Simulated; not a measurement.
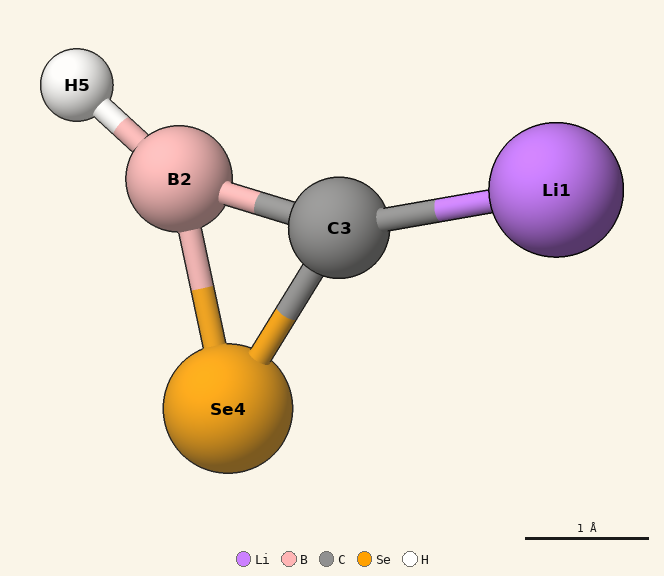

The view is orthographic, and the bar gives the scale. State: charge +1, singlet. The geometry was computed by an optimisation with PBE0-D4/def2-TZVP. No frequency run is at hand to confirm it as a minimum.

Reconstruct the coordinates (Å) as seen: x to the right, y up, z towards the viewer, origin at the mean of the atomic positions.

```xyz
5
CHBLiSe
Li   2.28   0.23   1.22
B   -0.79   0.32  -0.37
C    0.51  -0.08   0.26
Se  -0.39  -1.55  -0.41
H   -1.62   1.08  -0.70
```

Run time: the PBE0-D4/def2-TZVP run behind this (5 atoms in its input) took 20 s of wall time on 2 threads of Arm Neoverse V1. The host was shared, so the time is rough. The program was a development build.
